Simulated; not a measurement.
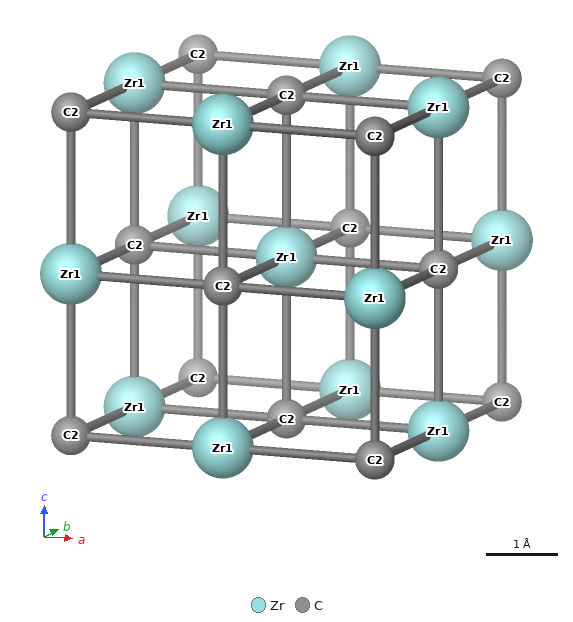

Fig. 1: The input geometry (ball-and-stick view of the cell 4 times as large as that of the calculation, set on its symmetry axes, seen slightly off an axis; atoms are numbered from 1 in the order of the input). An atom can appear more than once, as a periodic image. Near neighbours in the periodic cell (some may lie outside the picture): Zr has 6 C at 2.35 Å; C has 6 Zr at 2.35 Å.

**Run report: ZrC, single-point calculation**

- system: ZrC (2 atoms in the cell)
- method: DFT revPBE, scalar-relativistic, plane waves, PAW, no spin polarisation

It belongs to a series of runs on one base structure; here: volume × 0.98. Figures and captions count atoms from 1; the log counts them from 0 in places.

Input file:
```yaml
crystal:
  lattice:
    - [0.0, 2.347043202, 2.347043202]
    - [2.347043202, 0.0, 2.347043202]
    - [2.347043202, 2.347043202, 0.0]
  atoms:
    - { symbol: Zr, position: [0.5, 0.5, 0.5] }
    - { symbol: C, position: [0.0, 0.0, 0.0] }
basis:
  ecutwfc: 420
  ecutrho_ratio: 4
kpoints:
  mp_grid: { grid: [8, 8, 8] }
hamiltonian:
  xc: revpbe
scf:
  occupations: { method: gaussian, width: 0.05 }
output:
  forces: true
  stress: true
  eigenvalues: true
```

Run on 4 threads of Arm Neoverse V2, 24 GiB of memory available, shared host.

Command:
```bash
dft run input.yaml --threads 4 --pin off --max-ram 8192MiB --backend cpu --events-out ev --progress --plain --runs-dir out
```

The program's output:
```
Engine: dft, aarch64-unknown-linux-gnu
Pseudopotentials: kind: paw
Pseudopotential: Zr, paw, valence charge 12, recommended cutoff 420 eV (normal), Zr.paw
Pseudopotential: C, paw, valence charge 4, recommended cutoff 420 eV (normal), C.paw
Functional definition: revPBE
  parameter kappa = 1.245
  parameter beta = 0.06672455060314922
  exchange = pbe_x(kappa = kappa, mu = beta*pi^2/3)
  correlation = pbe_c(beta = beta)
Crystal: 2 atoms, lattice volume = 25.858 Å³
Basis set: ecut = 420 eV, 531 PW (Γ), exchange–correlation on 48×48×48 points (8 copies of the dense FFT grid, shifted against one another)
Bands: 12, of which v1, the nominal top of the filled ones, is band 8 counted from 1 (7 counted from 0)
Symmetry: 48 space group operations
Space group: Fm-3m (ITA 225), of the structure as read, at distance tolerance 3.0e-5 Å
k-points: 29 of 512
Non-local potential: Zr, projectors of the file, l = 0: 3, l = 1: 2, l = 2: 2, l = 3: 2
Non-local potential: C, projectors of the file, l = 0: 2, l = 1: 2, l = 2: 1
PAW form: soft (Blöchl's): semilocal exchange-correlation on the pseudo side does not see the compensation charge
PAW frozen core: Zr, regenerated for the run's functional, and the local potential with it (the file was generated under x = pbe(κ = 0.804, μ = 0.2195149727645171), c = pbe(β = 0.06672455060314922))
PAW frozen core: C, regenerated for the run's functional, and the local potential with it (the file was generated under x = pbe(κ = 0.804, μ = 0.2195149727645171), c = pbe(β = 0.06672455060314922))
PAW one-centre angular grid: Zr, 590 points (default); XC on 64 Gauss nodes
PAW one-centre angular grid: C, 110 points (default); XC on 64 Gauss nodes
Initial density: superposition of atomic densities (neutral atoms: chi_scale 0, normalization atom), corrected by the library's trained network
Initial wavefunctions: pseudopotential atomic-orbital guess
Functional: x = revpbe(κ = 1.245, μ = 0.2195149727645171), c = pbe(β = 0.06672455060314922)
SCF iter   1: F=—  HF=-4442.248278 eV  |F-HF|=—  |Δ(HF+E_count)|=         —  Δρ=2.21e-3  dr2=4.11e-4  ethr=1.77e-3  ⟨swp⟩=5.0  Hψ=1747  notcnv=0
preconditioner: auto → none  [insulator: Δε(μ)=0.117 eV  Ē_g=18.030 eV  σ=0.050 eV  W_gap=0.50  n_scr=8 (ndim 8)  ℏωp=27.3 eV  f_vac=0.000  D(μ)=0.54/eV (n_scr^D=0)  ε∞_Penn≈3.3]
SCF iter   2: F=—  HF=-4442.248004 eV  |F-HF|=—  |Δ(HF+E_count)|=   2.75e-4  Δρ=1.04e-3  dr2=8.84e-5  ethr=2.57e-6  ⟨swp⟩=2.0  Hψ=775  notcnv=0
SCF iter   3: F=—  HF=-4442.248039 eV  |F-HF|=—  |Δ(HF+E_count)|=   3.50e-5  Δρ=1.80e-4  dr2=4.92e-6  ethr=5.53e-7  ⟨swp⟩=2.0  Hψ=539  notcnv=0
SCF iter   4: F=—  HF=-4442.248038 eV  |F-HF|=—  |Δ(HF+E_count)|=   3.03e-7  Δρ=3.83e-5  dr2=3.09e-7  ethr=3.08e-8  ⟨swp⟩=2.4  Hψ=578  notcnv=0
iter 5 did not close the SCF: its close was put off for the readings that it lacked (scf_convergence_deferred on its scf_iter line)
SCF iter   5: F=-4442.248038 eV  HF=-4442.248038 eV  |F-HF|=7.97e-10  |Δ(HF+E_count)|=   7.77e-8  Δρ=4.70e-6  dr2=2.86e-9  ethr=1.93e-9  ⟨swp⟩=2.0  Hψ=568  notcnv=0
SCF iter   6: F=-4442.248038 eV  HF=-4442.248038 eV  |F-HF|=2.18e-11  |Δ(HF+E_count)|=   1.57e-9  Δρ=4.32e-7  dr2=3.27e-11  ethr=1.79e-11  ⟨swp⟩=1.5  Hψ=1068  notcnv=0
SCF 1 converged in 6 iterations: F = -4442.248038 eV  dr2 = 3.27e-11
  greatest PAW one-centre occupation: 0.995 electrons in one spin orbital (limit 2), on the Zr atom at site 0 (counted from 0), in its partial waves of l = 0
SCF converged after 6 iterations
Free energy (F): -4442.248038 eV
Harris-Foulkes:  -4442.248038 eV  (|F-HF|=2.18e-11)
Internal energy: -4442.247360 eV  (E = F + TS)
E sigma→0 (E₀):  -4442.247699 eV
Entropy (-TS):   -0.000678 eV (-0.339 meV/atom)
Fermi energy:    14.951252 eV
--- Per-component energies (eV) ---
  E_band       = -46.745102
  E_kinetic    = 422.809372
  E_local      = -591.492316  (includes V_loc(G=0)·N_el)
  E_nonlocal   = 103.350841
  E_hartree    = 178.059498
  E_xc         = -211.803135
  E_vxc        = -252.966251  (∫ρ·V_xc dr)
  E_paw        = -3057.478877  (= ΣΔE_a)
  E_vpaw       = -84.565697  (= ΣTr[D̂ρ^β])
  E_aug_tail   = 0.000033  (compensation charges beyond the density's cutoff)
  E_ewald      = -1285.625227
  E_core_change = -0.067549  (= ΣΔE_core)
  E_smearing   = -0.000678  (= −TS)
  E_closure    = 0.000000  (closes the sum)
  Σ components = -4442.248038   (vs F -4442.248038, Δ=0.00e0)
--- Forces (eV/Å), atoms counted from 1 ---
  atom   1  Zr     0.00000000    -0.00000000    -0.00000000
  atom   2  C     -0.00000000    -0.00000000    -0.00000000
  max |Σ_I F_I| component: 4.30e-29 eV/Å
--- Stress (GPa, compression-positive) ---
        4.549702      -0.000000       0.000000
       -0.000000       4.549702       0.000000
        0.000000       0.000000       4.549702
  P = ⅓ Tr σ = 4.5497 GPa (45.497 kbar)
--- Band table (eV; the first three rows and the last of 29) ---
  k-point 0: bands = ["-33.1032", "-10.8134", "-10.8134", "-10.8134", "3.6456", "15.9440", "15.9440", "15.9440", "16.1110", "16.1110", "16.1110", "17.8218"]
  k-point 1: bands = ["-33.0882", "-10.9489", "-10.8252", "-10.8252", "3.9948", "14.2461", "14.6137", "14.6137", "16.6133", "16.6133", "17.0753", "19.3812"]
  k-point 2: bands = ["-33.0518", "-11.2623", "-10.8534", "-10.8534", "4.9092", "12.2566", "13.2328", "13.2328", "17.5853", "17.5853", "17.8073", "21.8121"]
  k-point 28: bands = ["-32.9657", "-11.3303", "-11.3303", "-11.1235", "5.4915", "12.3556", "12.6586", "12.6586", "18.3117", "18.3117", "20.7092", "22.0862"]
```

Results in brief:

| quantity | value |
| --- | --- |
| outcome | converged |
| space group (tolerance 0.01 Å) | Fm-3m (225) |
| electrons treated | 16 |
| free energy | −4442.2480 eV |
| Fermi energy | 14.951 eV |
| gap on the k-point mesh | none (metallic) |
| pressure | 4.55 GPa |
| largest force (length of the vector) | under 0.001 eV/Å |
| peak memory | 0.29 GiB |

Run time: the revPBE single point behind this (2 atoms in its input) took 0.33 s (wall time) on 4 threads of Arm Neoverse V2. The machine was shared, so the time is rough. The program was a development build.
